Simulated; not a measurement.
# ClFGaH6N: two geometries relaxed

Are the two ends of the reaction (exchange6) separate minima, and which lies lower? Each is relaxed from a guess. Meant to form: Ga1–F6, H5–N8, H7–Cl2; to break: Ga1–Cl2, H5–F6, H7–N8. The start is a guess near the saddle point, from which both ends are pulled out.

Method: RKS revPBE/def2-SVP.

## Step 1: The system as given

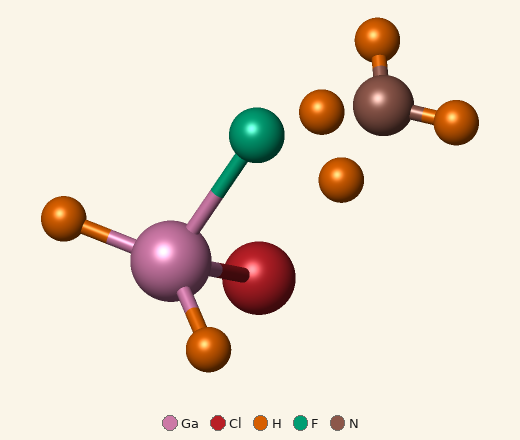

The starting structure, seen from a free direction (gallium pink, chlorine red, hydrogen orange, fluorine teal, nitrogen brown).

Structure file:

```xyz
10

Ga   -1.6494   -0.3468   -0.9945
Cl    0.5852    0.6189   -1.9442
H    -1.7359   -1.8167   -1.4419
H    -2.7045    0.7734   -1.0099
H     0.1362   -0.1477    1.1593
F    -1.0223   -0.4635    1.0327
H     1.2810    0.4774   -0.3383
N     1.3945    0.2523    0.9690
H     1.6304    1.1153    1.4338
H     2.0847   -0.4627    1.1339
```

## Step 2: Pulling towards end A

Springs on the bonds that form and break draw the guess towards this end; the thresholds are loose.

Contents of input.yaml:

```yaml
crystal:
  periodic: [false, false, false]
  atoms:
    - { symbol: Ga, position_ang: [-1.6494, -0.3468, -0.9945] }
    - { symbol: Cl, position_ang: [0.5852, 0.6189, -1.9442] }
    - { symbol: H, position_ang: [-1.7359, -1.8167, -1.4419] }
    - { symbol: H, position_ang: [-2.7045, 0.7734, -1.0099] }
    - { symbol: H, position_ang: [0.1362, -0.1477, 1.1593] }
    - { symbol: F, position_ang: [-1.0223, -0.4635, 1.0327] }
    - { symbol: H, position_ang: [1.281, 0.4774, -0.3383] }
    - { symbol: "N", position_ang: [1.3945, 0.2523, 0.969] }
    - { symbol: H, position_ang: [1.6304, 1.1153, 1.4338] }
    - { symbol: H, position_ang: [2.0847, -0.4627, 1.1339] }
basis:
  gaussian: { orbitals: def2-SVP }
hamiltonian:
  xc: revpbe
relax:
  f_tol: 0.15
  max_steps: 25
  restrain:
    - { distance: [0, 5], at: 3.09, k: 30.0 }
    - { distance: [4, 7], at: 2.32, k: 30.0 }
    - { distance: [6, 1], at: 2.63, k: 30.0 }
    - { distance: [0, 1], at: 2.24, k: 30.0 }
    - { distance: [4, 5], at: 0.88, k: 30.0 }
    - { distance: [6, 7], at: 1.02, k: 30.0 }
```

Started as:

```console
> dft run input.yaml --threads 2 --pin off --max-ram 3072MiB --backend cpu --events-out ev --progress --plain --runs-dir out
```

Output (excerpt; [...] marks lines left out):

```text
Warning: RAYON_NUM_THREADS=2 ignored (pool sized by the plan → 2); use --threads N
[...]
Functional definition: revPBE
[...]
1218 factors; their error is unknown
[...]
mean field -69185.44626350 eV, -2542.5182546037 hartree, gradient 1.8e-5 eV, S^2 0.000000; 0 other end points of the search recorded, 0 dependent functions left out
[...]
reference -69185.44631698 eV, -2542.5182565691 hartree; 35, 35 occupied and 73, 73 virtual orbitals, 1218 factors
relax step   1: F+E_penalty+E_count = -69185.44626350 eV  Δ(F+E_penalty+E_count) = +0.000e0 eV  max|allowed force component| = 3.109e0 eV/Å  E_restraint = 45.15762806 eV  max|allowed force component, restraints' pulls added| = 3.593e1 eV/Å  Δτ_max = 0.0000 Å  (29 SCF iters, accepted)
[...]
relax step   3: F+E_penalty+E_count = -69184.97324374 eV  Δ(F+E_penalty+E_count) = +6.801e-1 eV  max|allowed force component| = 6.496e0 eV/Å  E_restraint = 4.00706342 eV  max|allowed force component, restraints' pulls added| = 9.542e0 eV/Å  Δτ_max = 0.1930 Å  (32 SCF iters, accepted)
[...]
relax step   5: F+E_penalty+E_count = -69185.27591410 eV  Δ(F+E_penalty+E_count) = -2.982e-1 eV  max|allowed force component| = 1.427e0 eV/Å  E_restraint = 0.07946661 eV  max|allowed force component, restraints' pulls added| = 1.580e0 eV/Å  Δτ_max = 0.1998 Å  (32 SCF iters, accepted)
[...]
  distance Ga 0 - F 5 = 3.0792 Å
  distance H 4 - N 7 = 2.3027 Å
  distance H 6 - Cl 1 = 2.6308 Å
  distance Ga 0 - Cl 1 = 2.2331 Å
  distance H 4 - F 5 = 0.9246 Å
  distance H 6 - N 7 = 1.0271 Å
1218 factors; their error is unknown
[...]
mean field -69185.38542985 eV, -2542.5160190083 hartree, gradient 2.3e-5 eV, S^2 0.000000; 1 other end points of the search recorded, 0 dependent functions left out
[...]
reference -69185.38548686 eV, -2542.5160211034 hartree; 35, 35 occupied and 73, 73 virtual orbitals, 1218 factors
Total energy: -69185.38548686 eV, -2542.5160211034 hartree
Atom 0 at    -1.801915    -0.302143    -1.540368 Å, force     0.219531     0.045964     0.209017 eV/Å
Atom 1 at     0.173495     0.542872    -2.149166 Å, force    -0.203475    -0.080317     0.041713 eV/Å
Atom 2 at    -1.875710    -1.864543    -1.677047 Å, force     0.006219    -0.003616     0.007967 eV/Å
Atom 3 at    -2.884809     0.799911    -1.262337 Å, force     0.001883     0.004448     0.012528 eV/Å
Atom 4 at    -0.386545    -0.340632     1.514420 Å, force     1.666272     0.472563    -0.018915 eV/Å
Atom 5 at    -1.273666    -0.598745     1.478641 Å, force    -1.208846    -0.290466    -0.377763 eV/Å
Atom 6 at     1.646122     0.511302     0.030581 Å, force     0.017403     0.036338    -0.160583 eV/Å
Atom 7 at     1.760633     0.340563     1.036896 Å, force    -0.440085    -0.171485     0.314247 eV/Å
Atom 8 at     2.093663     1.227267     1.440675 Å, force    -0.022077    -0.010419    -0.018011 eV/Å
Atom 9 at     2.548632    -0.315953     1.127605 Å, force    -0.036825    -0.003011    -0.010201 eV/Å
Dipole moment:     0.347203     0.058499     0.107764 e Å
```

It took 13 s on 2 threads of Intel Xeon Platinum 8488C (Sapphire Rapids), shared host; peak memory 0.17 GiB.

Relaxation path:

| step | energy from step 1 (eV) | largest force component (eV/Å) |
| --- | --- | --- |
| 1 | 0.0000 | 3.1090 |
| 2 | -0.2071 | 2.8355 |
| 3 | 0.4730 | 6.4959 |
| 4 | 0.4685 | 2.5780 |
| 5 | 0.1703 | 1.4266 |
| 6 | 0.0745 | 1.7553 |
| 7 | 0.0622 | 1.6152 |
| 8 | 0.0609 | 1.6331 |
| 9 | 0.0608 | 1.6663 |

Step 1 is the start. Energies and forces in the table leave out the springs, which the log lists apart; the run stops on the force with the springs' pull added.

After: Bond lengths: Ga1–Cl2 2.233 Å, Ga1–H3 1.570 Å, Ga1–H4 1.570 Å, H5–F6 0.925 Å, H7–N8 1.027 Å, N8–H9 1.030 Å, N8–H10 1.030 Å. Angles: Cl2–Ga1–H3 113.2°, Cl2–Ga1–H4 113.1°, H3–Ga1–H4 133.0°, H7–N8–H9 106.1°, H7–N8–H10 106.1°, H9–N8–H10 105.5°.

Pairs that crossed the distance rule for bonds on the way: came closer H5–F6, H7–N8; moved apart Ga1–F6.

## Step 3: Relaxing end A

It starts where the restrained run ended.

Contents of input.yaml:

```yaml
crystal:
  periodic: [false, false, false]
  atoms:
    - { symbol: Ga, position_ang: [-1.801915, -0.302143, -1.540368] }
    - { symbol: Cl, position_ang: [0.173495, 0.542872, -2.149166] }
    - { symbol: H, position_ang: [-1.87571, -1.864543, -1.677047] }
    - { symbol: H, position_ang: [-2.884809, 0.799911, -1.262337] }
    - { symbol: H, position_ang: [-0.386545, -0.340632, 1.51442] }
    - { symbol: F, position_ang: [-1.273666, -0.598745, 1.478641] }
    - { symbol: H, position_ang: [1.646122, 0.511302, 0.030581] }
    - { symbol: "N", position_ang: [1.760633, 0.340563, 1.036896] }
    - { symbol: H, position_ang: [2.093663, 1.227267, 1.440675] }
    - { symbol: H, position_ang: [2.548632, -0.315953, 1.127605] }
basis:
  gaussian: { orbitals: def2-SVP }
hamiltonian:
  xc: revpbe
relax:
  f_tol: 0.03
  max_steps: 50
output:
  orbitals: {}
```

Started as:

```console
> dft run input.yaml --threads 2 --pin off --max-ram 3072MiB --backend cpu --events-out ev --progress --plain --runs-dir out
```

Output:

```text
Warning: RAYON_NUM_THREADS=2 ignored (pool sized by the plan → 2); use --threads N
The last accepted step is kept in <dir> (removed where the run ends without a failure and the disk answers)
Engine: dft, x86_64-unknown-linux-gnu
[... 1 set-up line as earlier in the session ...]
  parameter kappa = 1.245
  parameter beta = 0.06672455060314922
  exchange = pbe_x(kappa = kappa, mu = beta*pi^2/3)
  correlation = pbe_c(beta = beta)
1218 factors; their error is unknown
mean field evaluation 1: about -69177.1171 eV, gradient 6.8e1 eV
mean field evaluation 2: about -69112.7120 eV, gradient 1.3e2 eV
mean field evaluation 4: about -69185.0803 eV, gradient 1.3e1 eV
mean field evaluation 8: about -69185.4471 eV, gradient 2.0e-1 eV
mean field evaluation 16: about -69185.3854 eV, gradient 5.4e-4 eV
mean field -69185.38542462 eV, -2542.5160188162 hartree, gradient 6.3e-5 eV, S^2 0.000000; 0 other end points of the search recorded, 0 dependent functions left out
the calculation of the forces begins
reference -69185.38548189 eV, -2542.5160209208 hartree; 35, 35 occupied and 73, 73 virtual orbitals, 1218 factors
relax step   1: F+E_penalty+E_count = -69185.38542462 eV  Δ(F+E_penalty+E_count) = +0.000e0 eV  max|allowed force component| = 1.666e0 eV/Å  Δτ_max = 0.0000 Å  (27 SCF iters, accepted)
these checks for a lower state are left out or cut short: starts, cluster_reference, orbital_swaps, neighbouring_geometries, increment
1218 factors; their error is unknown
mean field -69185.58260385 eV, -2542.5232650194 hartree, gradient 5.2e-6 eV, S^2 0.000000; 0 other end points of the search recorded, 0 dependent functions left out
the calculation of the forces begins
reference -69185.58266078 eV, -2542.5232671116 hartree; 35, 35 occupied and 73, 73 virtual orbitals, 1218 factors
relax step   2: F+E_penalty+E_count = -69185.58260385 eV  Δ(F+E_penalty+E_count) = -1.972e-1 eV  max|allowed force component| = 6.991e-1 eV/Å  Δτ_max = 0.1925 Å  (27 SCF iters, accepted)
these checks for a lower state are left out or cut short: starts, cluster_reference, orbital_swaps, neighbouring_geometries, increment
1218 factors; their error is unknown
mean field evaluation 32: about -69185.8152 eV, gradient 7.5e-6 eV
mean field -69185.81517707 eV, -2542.5318119274 hartree, gradient 7.5e-6 eV, S^2 0.000000; 0 other end points of the search recorded, 0 dependent functions left out
the calculation of the forces begins
reference -69185.81523270 eV, -2542.5318139720 hartree; 35, 35 occupied and 73, 73 virtual orbitals, 1218 factors
relax step   3: F+E_penalty+E_count = -69185.81517707 eV  Δ(F+E_penalty+E_count) = -2.326e-1 eV  max|allowed force component| = 4.138e-1 eV/Å  Δτ_max = 0.1969 Å  (28 SCF iters, accepted)
these checks for a lower state are left out or cut short: starts, cluster_reference, orbital_swaps, neighbouring_geometries, increment
1218 factors; their error is unknown
mean field -69186.06440446 eV, -2542.5409708652 hartree, gradient 1.1e-5 eV, S^2 0.000000; 0 other end points of the search recorded, 0 dependent functions left out
the calculation of the forces begins
reference -69186.06445865 eV, -2542.5409728566 hartree; 35, 35 occupied and 73, 73 virtual orbitals, 1218 factors
relax step   4: F+E_penalty+E_count = -69186.06440446 eV  Δ(F+E_penalty+E_count) = -2.492e-1 eV  max|allowed force component| = 4.826e-1 eV/Å  Δτ_max = 0.1946 Å  (28 SCF iters, accepted)
these checks for a lower state are left out or cut short: starts, cluster_reference, orbital_swaps, neighbouring_geometries, increment
1218 factors; their error is unknown
mean field -69186.24550511 eV, -2542.5476261911 hartree, gradient 8.2e-6 eV, S^2 0.000000; 0 other end points of the search recorded, 0 dependent functions left out
the calculation of the forces begins
reference -69186.24555858 eV, -2542.5476281561 hartree; 35, 35 occupied and 73, 73 virtual orbitals, 1218 factors
relax step   5: F+E_penalty+E_count = -69186.24550511 eV  Δ(F+E_penalty+E_count) = -1.811e-1 eV  max|allowed force component| = 9.576e-1 eV/Å  Δτ_max = 0.1952 Å  (35 SCF iters, accepted)
these checks for a lower state are left out or cut short: starts, cluster_reference, orbital_swaps, neighbouring_geometries, increment
1218 factors; their error is unknown
mean field -69186.33336726 eV, -2542.5508550659 hartree, gradient 7.8e-6 eV, S^2 0.000000; 0 other end points of the search recorded, 0 dependent functions left out
the calculation of the forces begins
reference -69186.33341992 eV, -2542.5508570010 hartree; 35, 35 occupied and 73, 73 virtual orbitals, 1218 factors
relax step   6: F+E_penalty+E_count = -69186.33336726 eV  Δ(F+E_penalty+E_count) = -8.786e-2 eV  max|allowed force component| = 9.085e-1 eV/Å  Δτ_max = 0.0781 Å  (29 SCF iters, accepted)
these checks for a lower state are left out or cut short: starts, cluster_reference, orbital_swaps, neighbouring_geometries, increment
1218 factors; their error is unknown
mean field -69186.41648061 eV, -2542.5539094249 hartree, gradient 1.1e-5 eV, S^2 0.000000; 0 other end points of the search recorded, 0 dependent functions left out
the calculation of the forces begins
reference -69186.41653214 eV, -2542.5539113188 hartree; 35, 35 occupied and 73, 73 virtual orbitals, 1218 factors
relax step   7: F+E_penalty+E_count = -69186.41648061 eV  Δ(F+E_penalty+E_count) = -8.311e-2 eV  max|allowed force component| = 5.308e-1 eV/Å  Δτ_max = 0.0920 Å  (28 SCF iters, accepted)
these checks for a lower state are left out or cut short: starts, cluster_reference, orbital_swaps, neighbouring_geometries, increment
1218 factors; their error is unknown
mean field evaluation 64: about -69186.4503 eV, gradient 2.2e-1 eV
mean field -69186.45039610 eV, -2542.5551557963 hartree, gradient 1.1e-5 eV, S^2 0.000000; 0 other end points of the search recorded, 0 dependent functions left out
the calculation of the forces begins
reference -69186.45044739 eV, -2542.5551576811 hartree; 35, 35 occupied and 73, 73 virtual orbitals, 1218 factors
relax step   8: F+E_penalty+E_count = -69186.45039610 eV  Δ(F+E_penalty+E_count) = -3.392e-2 eV  max|allowed force component| = 5.391e-1 eV/Å  Δτ_max = 0.0868 Å  (28 SCF iters, accepted)
these checks for a lower state are left out or cut short: starts, cluster_reference, orbital_swaps, neighbouring_geometries, increment
1218 factors; their error is unknown
mean field -69186.46612061 eV, -2542.5557336612 hartree, gradient 8.9e-6 eV, S^2 0.000000; 0 other end points of the search recorded, 0 dependent functions left out
the calculation of the forces begins
reference -69186.46617143 eV, -2542.5557355289 hartree; 35, 35 occupied and 73, 73 virtual orbitals, 1218 factors
relax step   9: F+E_penalty+E_count = -69186.46612061 eV  Δ(F+E_penalty+E_count) = -1.572e-2 eV  max|allowed force component| = 1.852e-1 eV/Å  Δτ_max = 0.0436 Å  (30 SCF iters, accepted)
these checks for a lower state are left out or cut short: starts, cluster_reference, orbital_swaps, neighbouring_geometries, increment
1218 factors; their error is unknown
mean field -69186.47093514 eV, -2542.5559105919 hartree, gradient 7.1e-6 eV, S^2 0.000000; 0 other end points of the search recorded, 0 dependent functions left out
the calculation of the forces begins
reference -69186.47098594 eV, -2542.5559124590 hartree; 35, 35 occupied and 73, 73 virtual orbitals, 1218 factors
relax step  10: F+E_penalty+E_count = -69186.47093514 eV  Δ(F+E_penalty+E_count) = -4.815e-3 eV  max|allowed force component| = 1.112e-1 eV/Å  Δτ_max = 0.0410 Å  (30 SCF iters, accepted)
these checks for a lower state are left out or cut short: starts, cluster_reference, orbital_swaps, neighbouring_geometries, increment
1218 factors; their error is unknown
mean field -69186.47154542 eV, -2542.5559330196 hartree, gradient 7.2e-6 eV, S^2 0.000000; 0 other end points of the search recorded, 0 dependent functions left out
the calculation of the forces begins
reference -69186.47159623 eV, -2542.5559348868 hartree; 35, 35 occupied and 73, 73 virtual orbitals, 1218 factors
relax step  11: F+E_penalty+E_count = -69186.47154542 eV  Δ(F+E_penalty+E_count) = -6.103e-4 eV  max|allowed force component| = 1.034e-1 eV/Å  Δτ_max = 0.0362 Å  (29 SCF iters, accepted)
these checks for a lower state are left out or cut short: starts, cluster_reference, orbital_swaps, neighbouring_geometries, increment
1218 factors; their error is unknown
mean field evaluation 96: about -69186.4737 eV, gradient 7.2e-6 eV
mean field -69186.47369815 eV, -2542.5560121309 hartree, gradient 7.2e-6 eV, S^2 0.000000; 0 other end points of the search recorded, 0 dependent functions left out
the calculation of the forces begins
reference -69186.47374893 eV, -2542.5560139968 hartree; 35, 35 occupied and 73, 73 virtual orbitals, 1218 factors
relax step  12: F+E_penalty+E_count = -69186.47369815 eV  Δ(F+E_penalty+E_count) = -2.153e-3 eV  max|allowed force component| = 3.675e-2 eV/Å  Δτ_max = 0.0252 Å  (31 SCF iters, accepted)
these checks for a lower state are left out or cut short: starts, cluster_reference, orbital_swaps, neighbouring_geometries, increment
1218 factors; their error is unknown
mean field -69186.47385158 eV, -2542.5560177692 hartree, gradient 7.3e-6 eV, S^2 0.000000; 0 other end points of the search recorded, 0 dependent functions left out
the calculation of the forces begins
reference -69186.47390240 eV, -2542.5560196369 hartree; 35, 35 occupied and 73, 73 virtual orbitals, 1218 factors
relax step  13: F+E_penalty+E_count = -69186.47385158 eV  Δ(F+E_penalty+E_count) = -1.534e-4 eV  max|allowed force component| = 3.382e-2 eV/Å  Δτ_max = 0.0101 Å  (31 SCF iters, accepted)
these checks for a lower state are left out or cut short: starts, cluster_reference, orbital_swaps, neighbouring_geometries, increment
1218 factors; their error is unknown
mean field -69186.47404735 eV, -2542.5560249638 hartree, gradient 7.2e-6 eV, S^2 0.000000; 0 other end points of the search recorded, 0 dependent functions left out
the calculation of the forces begins
reference -69186.47409816 eV, -2542.5560268308 hartree; 35, 35 occupied and 73, 73 virtual orbitals, 1218 factors
relax step  14: F+E_penalty+E_count = -69186.47404735 eV  Δ(F+E_penalty+E_count) = -1.958e-4 eV  max|allowed force component| = 3.857e-3 eV/Å  Δτ_max = 0.0117 Å  (31 SCF iters, accepted)
1218 factors; their error is unknown
mean field evaluation 128: about -69186.4740 eV, gradient 1.5e-4 eV
mean field -69186.47404735 eV, -2542.5560249638 hartree, gradient 1.1e-5 eV, S^2 0.000000; 1 other end points of the search recorded, 0 dependent functions left out
the calculation of the forces begins
reference -69186.47409816 eV, -2542.5560268308 hartree; 35, 35 occupied and 73, 73 virtual orbitals, 1218 factors
Total energy: -69186.47409816 eV, -2542.5560268308 hartree
Atom 0 at    -1.607989    -0.337091    -0.989320 Å, force     0.003857     0.001109     0.001477 eV/Å
Atom 1 at     0.356529     0.523794    -1.945519 Å, force    -0.000093    -0.000831    -0.000832 eV/Å
Atom 2 at    -1.743598    -1.842958    -1.451464 Å, force    -0.002924     0.000759    -0.000625 eV/Å
Atom 3 at    -2.682392     0.821813    -0.974082 Å, force    -0.000499    -0.001077     0.000152 eV/Å
Atom 4 at     0.283794    -0.095760     1.049338 Å, force     0.000906    -0.000361    -0.000034 eV/Å
Atom 5 at    -0.985665    -0.452854     0.863207 Å, force     0.001145    -0.000612    -0.001462 eV/Å
Atom 6 at     1.382570     0.475591    -0.109743 Å, force    -0.000479    -0.000201    -0.000221 eV/Å
Atom 7 at     1.369176     0.262860     0.929741 Å, force    -0.000956     0.000062     0.002476 eV/Å
Atom 8 at     1.570732     1.112652     1.472849 Å, force    -0.000448    -0.000250    -0.000696 eV/Å
Atom 9 at     2.056743    -0.468149     1.154892 Å, force    -0.000508     0.001402    -0.000235 eV/Å
Dipole moment:     1.091382     0.151311     0.972688 e Å
```

Run time: 21 s. Hardware: 2 threads of Intel Xeon Platinum 8488C (Sapphire Rapids), shared host; peak memory 0.17 GiB.

Relaxation path:

| step | energy from step 1 (eV) | largest force component (eV/Å) |
| --- | --- | --- |
| 1 | 0.0000 | 1.6664 |
| 2 | -0.1972 | 0.6991 |
| 3 | -0.4298 | 0.4138 |
| 4 | -0.6790 | 0.4826 |
| 5 | -0.8601 | 0.9576 |
| 6 | -0.9479 | 0.9085 |
| 7 | -1.0311 | 0.5308 |
| 8 | -1.0650 | 0.5391 |
| 9 | -1.0807 | 0.1852 |
| 10 | -1.0855 | 0.1112 |
| 11 | -1.0861 | 0.1034 |
| 12 | -1.0883 | 0.0367 |
| 13 | -1.0884 | 0.0338 |
| 14 | -1.0886 | 0.0039 |

Step 1 is the start.

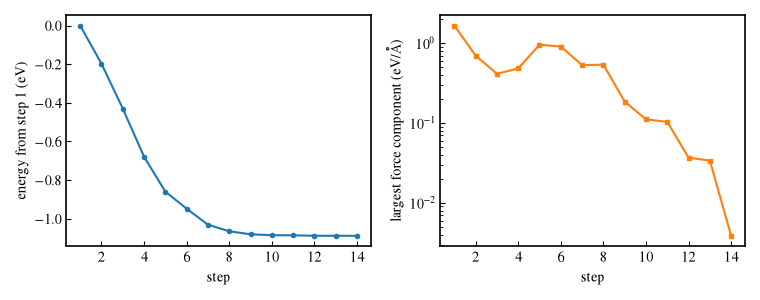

How energy and force went from step to step.

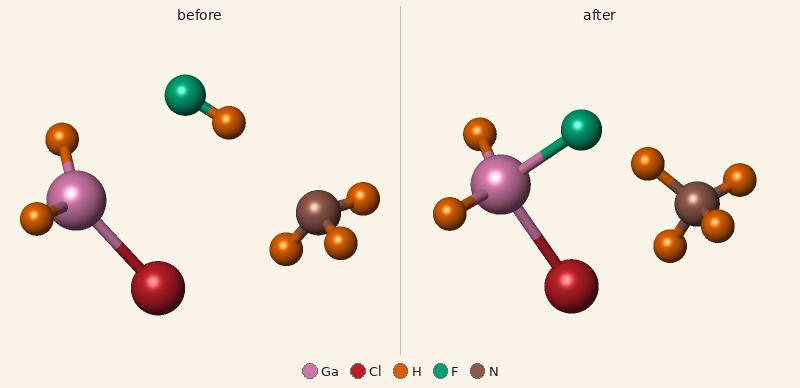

The structure before (left) and after (right), drawn at the same scale.

After: Bond lengths: Ga1–Cl2 2.348 Å, Ga1–H3 1.581 Å, Ga1–H4 1.580 Å, Ga1–F6 1.958 Å, H5–N8 1.149 Å, H7–N8 1.061 Å, N8–H9 1.028 Å, N8–H10 1.029 Å. Angles: Cl2–Ga1–H3 107.6°, Cl2–Ga1–H4 107.7°, Cl2–Ga1–F6 98.1°, H3–Ga1–H4 130.0°, H3–Ga1–F6 104.3°, H4–Ga1–F6 104.5°, H5–N8–H7 100.2°, H5–N8–H9 112.8°, H5–N8–H10 112.8°, H7–N8–H9 110.4°, H7–N8–H10 110.4°, H9–N8–H10 109.9°.

Pairs that crossed the distance rule for bonds on the way: came closer Ga1–F6, H5–N8; moved apart H5–F6.

(Part 1 of 2 ends here.)
